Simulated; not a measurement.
# Se_C in SiC: formation energy and charge states

Se on a C site (Se_C) in SiC (F4̄3m), in a supercell of 54 atoms, by r²SCAN. Formation energies are given with chemical potentials of the pure elements. For C that is the C-rich limit. Other conditions shift all charge states alike, by an amount that depends on the compounds of Se too. Each straight piece belongs to one charge state, whose charge is the slope; dots mark the transition levels.

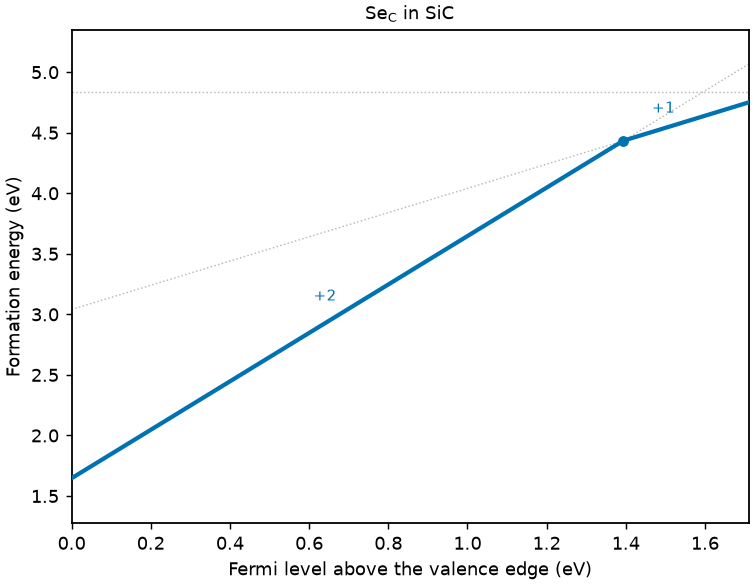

## Exercises

1. Where is the level ε(+2/+1)?
2. Does it act as a donor or an acceptor when the Fermi level is in the middle of the gap?

## Answers

1. 1.39 eV above the valence edge, which is 0.32 eV below the conduction edge.
2. As a donor: it is positively charged.

Charge states from +2 to −1 were run. In charge state −1 carriers would sit in a band of the host, so it is left out. Charged states carry corrections for the periodic images and the potential's zero, of up to 1.58 eV. The gap is 1.71 eV in r²SCAN, as a rule still less than the measured one. Se is taken from the pure element. If one of its compounds is more stable under these conditions, the defect costs more, by the same amount in every charge state.

Values given without a source come from calculations.

Wall times in the study that this comes from, which may hold more runs than are used here, all on 4 threads of Arm Neoverse V1, shared host:

| run | level | formula | atoms | charge | k-mesh | cutoff | runs | wall time |
| --- | --- | --- | --- | --- | --- | --- | --- | --- |
| relaxation of atoms | r2SCAN, spin-polarised | Si27C26Se | 54 | -1 | 2×2×2 | 500 eV | 1 | 14 min |
| relaxation of atoms | r2SCAN | Si27C26Se | 54 | 0 | 2×2×2 | 500 eV | 1 | 2.8 min |
| relaxation of atoms | r2SCAN, spin-polarised | Si27C26Se | 54 | +1 | 2×2×2 | 500 eV | 1 | 7.4 min |
| relaxation of atoms | r2SCAN | Si27C26Se | 54 | +2 | 2×2×2 | 500 eV | 1 | 2.2 min |
| relaxation of atoms | r2SCAN, spin-polarised | Si27C26Se | 54 | 0 | 2×2×2 | 500 eV | 1 | 11 min |
| relaxation of atoms | r2SCAN | SiC | 2 | 0 | 6×6×6 | 500 eV | 1 | 1.1 s |
| SCF and fields at the nuclei, from a saved state | r2SCAN, spin-polarised | Si27C26Se | 54 | -1 | 2×2×2 | 500 eV | 1 | 58 s |
| SCF, from a saved state | r2SCAN | Si27C26Se | 54 | 0 | 2×2×2 | 500 eV | 4 | 24 to 40 s each |
| SCF and fields at the nuclei, from a saved state | r2SCAN, spin-polarised | Si27C26Se | 54 | +1 | 2×2×2 | 500 eV | 1 | 51 s |
| SCF, from a saved state | r2SCAN | Si27C26Se | 54 | +2 | 2×2×2 | 500 eV | 1 | 21 s |
| SCF and fields at the nuclei, from a saved state | r2SCAN, spin-polarised | Si27C26Se | 54 | 0 | 2×2×2 | 500 eV | 1 | 57 s |
| SCF and bands | r2SCAN | SiC | 2 | 0 | 6×6×6 | 500 eV | 1 | 1.8 s |
| place-levels (post-processing) | r2SCAN | Si27C26Se | 54 | 0 | – | – | 1 | 0.48 s |

Each time is that of one step. Some steps read the files of earlier runs, which need not all be listed here.
